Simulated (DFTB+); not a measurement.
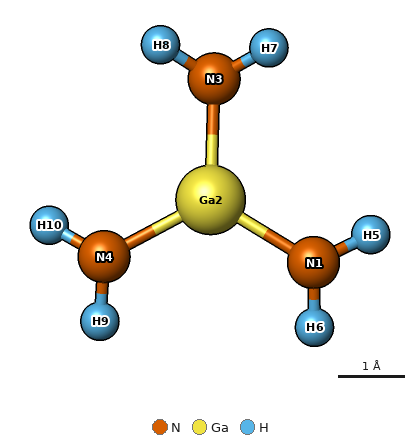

*The structure as given in the input (ball-and-stick view, seen on its broad side; atoms are numbered from 1 in the order of the input). Sticks mark near contacts.*

Bond lengths as drawn: Ga–N 1.83 to 1.84 Å and H–N 1.01 Å.

## GaN3H6: geometry relaxation

- system: GaN3H6, SMILES [NH2][Ga]([NH2])[NH2]
- method: GFN2-xTB, R-SCC, dispersion built in (DFTB+ 25.1)

The geometry comes from this level: GFN2-xTB.

### Input (dftb_in.hsd)
```
Geometry = GenFormat {
  <<< "start.gen"
}
Driver = GeometryOptimisation {
  Optimiser = Rational {}
  MaxSteps = 200
  Convergence {
    GradElem = 0.003
  }
  AppendGeometries = Yes
}
Hamiltonian = xTB {
  Method = "GFN2-xTB"
  Charge = 0
  SCCTolerance = 1e-08
}
Analysis {
  PrintForces = Yes
}
Options {
  WriteResultsTag = Yes
}
InputVersion = 25.1
```

### File start.gen
```
10 C
N Ga H
   1  1     -1.297160      1.252480     -0.331470
   2  2     -0.002310      0.000030      0.006810
   3  1     -0.437990     -1.784690      0.025540
   4  1      1.692770      0.527900      0.457730
   5  3     -2.133980      0.971770     -0.828760
   6  3     -1.027850      2.176860     -0.647990
   7  3     -1.412150     -2.031300      0.166470
   8  3      0.131460     -2.405470      0.591450
   9  3      2.035460      1.434070      0.160780
  10  3      2.451750     -0.141650      0.399430
```

Machine: 1 thread of Intel Xeon @ 2.90GHz (Ice Lake), 192 GiB of memory available, shared host.

Run as:
```bash
dftb+ > output.log
```

### Output
```
|  DFTB+ development version (commit: a23bfb2)

Reading input file 'dftb_in.hsd'
Parser version: 14

--------------------------------------------------------------------------------

Processed input in HSD format written to 'dftb_pin.hsd'

Starting initialization...
--------------------------------------------------------------------------------
OpenMP threads:              1
Chosen random seed:          1567788528
Current stacksize:           unlimited
Mode:                        Geometry optimisation relaxation
Self consistent charges:     Yes
SCC-tolerance:                 0.100000E-07
Max. scc iterations:                    100
Shell resolved Hubbard:      Yes
Spin polarisation:           No
Nr. of up electrons:            12.000000
Nr. of down electrons:          12.000000
Periodic boundaries:         No
Electronic solver:           Relatively robust
Mixer:                       Broyden mixer
Mixing parameter:                  0.200000
Nr. of chrg. vec. in memory:            100
Max. SCC-cycles:                        100
Max. nr. of geometry steps:             200
tblite library version:      0.3.0
-> parametrization:          GFN2-xTB
-> repulsion:                Yes
-> dispersion:               Yes
-> halogen bonding:          No
-> electrostatics:           Yes
   -> isotropic:             Yes
   -> anisotropic:           Yes
   -> third-order:           Yes
Electronic temperature:              0.950045E-03 H      0.258520E-01 eV
Initial charges:             Set automatically (system chrg:   0.000E+00)
Included shells:             N:  s, p
                            Ga:  s, p, d
                             H:  s
Extra options:
                             Mulliken analysis
                             Force calculation
Force type                   original

--------------------------------------------------------------------------------

***  Geometry step: 0

 iSCC Total electronic   Diff electronic      SCC error
    1   -0.12859426E+02    0.00000000E+00    0.20543441E+01
    2   -0.13062251E+02   -0.12859426E+02    0.20773096E+01
    3   -0.13138897E+02   -0.20282493E+00    0.13024961E+01
    4   -0.13127475E+02   -0.76645885E-01    0.77650522E+00
    5   -0.13147656E+02    0.11421441E-01    0.23058198E+00
    6   -0.13145911E+02   -0.20180954E-01    0.93200838E-01
    7   -0.13147644E+02    0.17449564E-02    0.48714600E-01
    8   -0.13147618E+02   -0.17326397E-02    0.37475197E-01
    9   -0.13147566E+02    0.26103595E-04    0.75368651E-02
   10   -0.13147575E+02    0.51627095E-04    0.10030328E-02
   11   -0.13147579E+02   -0.85474552E-05    0.91155035E-03
   12   -0.13147585E+02   -0.45095422E-05    0.67541606E-04
   13   -0.13147586E+02   -0.64278793E-05    0.75914693E-04
   14   -0.13147586E+02   -0.42756725E-06    0.74697257E-05
   15   -0.13147586E+02   -0.33841797E-07    0.10365726E-05
   16   -0.13147586E+02   -0.51860308E-07    0.65388721E-06
   17   -0.13147586E+02   -0.10989254E-08    0.24851142E-07
   18   -0.13147586E+02    0.15127082E-08    0.61161609E-08

Total Energy:                      -13.0221787478 H         -354.3515 eV
Extrapolated to 0K:                -13.0221787478 H         -354.3515 eV
Total Mermin free energy:          -13.0221787478 H         -354.3515 eV
Force related energy:              -13.0221787478 H         -354.3515 eV

total energy  -1.3022179E+01 H       energy change -1.3022179E+01 H
gradient norm  9.5320985E-04 H/a0    max. gradient  3.6605893E-04 H/a0
step length    0.0000000E+00 a0      max. step      0.0000000E+00 a0

Geometry converged

--------------------------------------------------------------------------------
--------------------------------------------------------------------------------
SCC                                    +       0.01 ( 81.2%)       0.02 ( 80.0%)
--------------------------------------------------------------------------------
Missing                                +       0.00 ( 18.8%)       0.00 ( 20.0%)
Total                                  =       0.02 (100.0%)       0.02 (100.0%)
--------------------------------------------------------------------------------
```

### File detailed.out
```
Fermi distribution function

Geometry optimization step: 0

********************************************************************************
 iSCC Total electronic   Diff electronic      SCC error
   18   -0.13147586E+02    0.15127082E-08    0.61161609E-08
********************************************************************************

 Total charge:    -0.00000000

 Atomic gross charges (e)
 Atom           Charge
    1      -0.34831751
    2      -0.00516105
    3      -0.34971657
    4      -0.34822279
    5       0.17586239
    6       0.17433858
    7       0.17559491
    8       0.17555633
    9       0.17425319
   10       0.17581251

Nr. of electrons (up):     24.00000000
Atom populations (up)
 Atom       Population
    1       5.34831751
    2       3.00516105
    3       5.34971657
    4       5.34822279
    5       0.82413761
    6       0.82566142
    7       0.82440509
    8       0.82444367
    9       0.82574681
   10       0.82418749

l-shell populations (up)
 Atom Sh.   l       Population
    1   1   0       1.30975058
    1   2   1       4.03856693
    2   1   0       1.33824481
    2   2   1       0.92556067
    2   3   2       0.74135557
    3   1   0       1.31788632
    3   2   1       4.03183026
    4   1   0       1.30784636
    4   2   1       4.04037642
    5   1   0       0.82413761
    6   1   0       0.82566142
    7   1   0       0.82440509
    8   1   0       0.82444367
    9   1   0       0.82574681
   10   1   0       0.82418749

Orbital populations (up)
 Atom Sh.   l   m       Population  Label
    1   1   0   0       1.30975058  s
    1   2   1  -1       1.19183418  p_y
    1   2   1   0       1.59120848  p_z
    1   2   1   1       1.25552427  p_x
    2   1   0   0       1.33824481  s
    2   2   1  -1       0.33967519  p_y
    2   2   1   0       0.25028321  p_z
    2   2   1   1       0.33560226  p_x
    2   3   2  -2       0.08690479  d_xy
    2   3   2  -1       0.16838988  d_yz
    2   3   2   0       0.16197305  d_z2
    2   3   2   1       0.15948111  d_xz
    2   3   2   2       0.16460674  d_x2-y2
    3   1   0   0       1.31788632  s
    3   2   1  -1       1.28365385  p_y
    3   2   1   0       1.60211415  p_z
    3   2   1   1       1.14606226  p_x
    4   1   0   0       1.30784636  s
    4   2   1  -1       1.14113502  p_y
    4   2   1   0       1.69923855  p_z
    4   2   1   1       1.20000285  p_x
    5   1   0   0       0.82413761  s
    6   1   0   0       0.82566142  s
    7   1   0   0       0.82440509  s
    8   1   0   0       0.82444367  s
    9   1   0   0       0.82574681  s
   10   1   0   0       0.82418749  s

Fermi level:                        -0.3051786331 H           -8.3043 eV
Band energy:                       -11.7389092546 H         -319.4320 eV
TS:                                  0.0000000000 H            0.0000 eV
Band free energy (E-TS):           -11.7389092546 H         -319.4320 eV
Extrapolated E(0K):                -11.7389092546 H         -319.4320 eV
Input / Output electrons (q):     24.0000000000     24.0000000000

Energy H0:                         -13.2067096821 H         -359.3729 eV
Energy SCC:                          0.0591236867 H            1.6088 eV
Total Electronic energy:           -13.1475859954 H         -357.7640 eV
Repulsive energy:                    0.1297311703 H            3.5302 eV
Total energy:                      -13.0221787478 H         -354.3515 eV
Extrapolated to 0:                 -13.0221787478 H         -354.3515 eV
Total Mermin free energy:          -13.0221787478 H         -354.3515 eV
Force related energy:              -13.0221787478 H         -354.3515 eV

Non-constrained calculation

SCC converged

Full geometry written in geo_end.{xyz|gen}

Total Forces
    1      0.000366058934      0.000112206267     -0.000069817672
    2     -0.000055038669     -0.000091624902      0.000048858522
    3     -0.000082797716     -0.000203794192      0.000273476160
    4      0.000308106717     -0.000165112236     -0.000044051326
    5     -0.000270453007     -0.000125568270     -0.000079513441
    6     -0.000071793888      0.000002835441      0.000075586256
    7      0.000271178551      0.000040334252     -0.000013150803
    8     -0.000203200126      0.000239884593     -0.000253421017
    9      0.000040191380     -0.000039046800      0.000064569397
   10     -0.000302252177      0.000229885846     -0.000002536076

Maximal derivative component:        0.366059E-03 au

Dipole moment:    0.08389777    0.00820155   -0.30851973 au
Dipole moment:    0.21324687    0.02084627   -0.78417899 Debye

Geometry converged
```

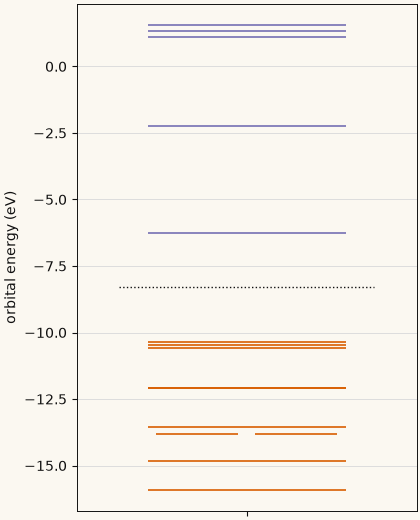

*Orbital energies near the frontier; the dotted line parts filled from empty levels, and levels within 0.02 eV of each other stand side by side.*

Highest filled −10.35 eV, lowest empty −6.26 eV, 4.09 eV apart.

### Summary

```csv
quantity,value
outcome,converged
Mermin free energy,−13.022179 hartree
basis functions,27
largest force,0.021 eV/Å
HOMO,−10.35 eV
LUMO,−6.26 eV
dipole moment,0.81 D
peak memory,0.071 GiB
```

### Notes

Settings chosen away from the usual ones: gtol. These settings are looser than, or depart from, a standard set-up, so the numbers are not reference values for this system.

The DFTB+ run behind this (10 atoms in its input) needed 0.06 s of wall time on one thread of Intel Xeon Platinum 8375C (Ice Lake). The machine was shared, so the time is rough.
